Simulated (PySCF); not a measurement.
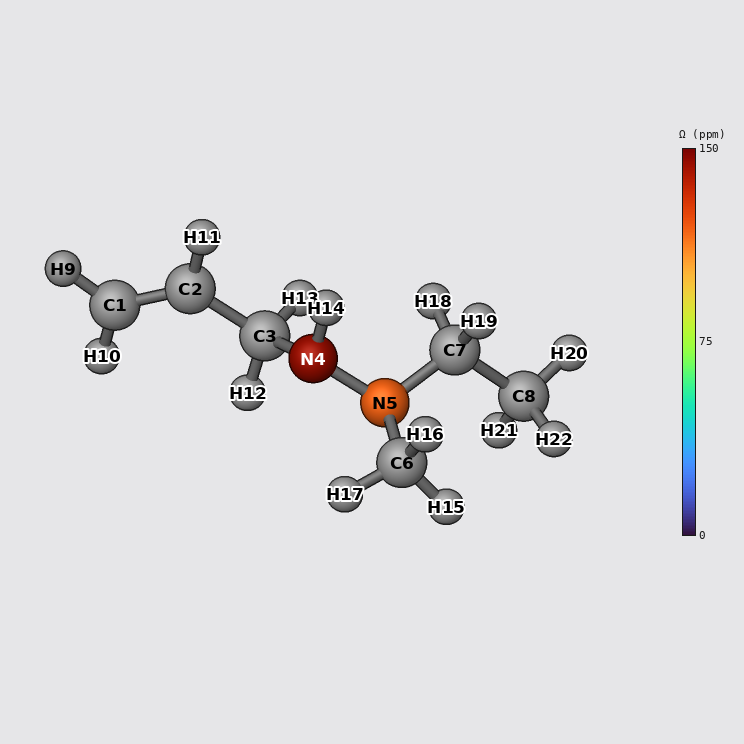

The N atoms are coloured by the span of their shielding tensor. The computed structure is the end point of a GFN2-xTB optimisation. No frequency run is at hand to confirm it as a minimum. Method: GIAO PBE0/pcSseg-1 NMR shielding, non-relativistic, gas phase (PySCF 2.14.0). Principal shieldings σ11 ≤ σ22 ≤ σ33, span Ω = σ33 − σ11, skew κ = 3(σiso − σ22)/Ω.

**Which N atom has the most anisotropic shielding?**

N4, with a span of 144 ppm.

Give the shielding tensors of the N atoms.

```csv
atom,σ11,σ22,σ33,σiso,Ω,κ
N4,90.3,102.2,234.2,142.2,143.9,0.83
N5,123.6,133.2,241.9,166.2,118.3,0.84
```

Shieldings and span in ppm.

The PBE0/pcSseg-1 NMR shielding run behind this (22 atoms in its input) needed 36 s of wall time on one thread of Arm Neoverse V1, with a peak memory of 0.86 GiB. The host was shared with other jobs.
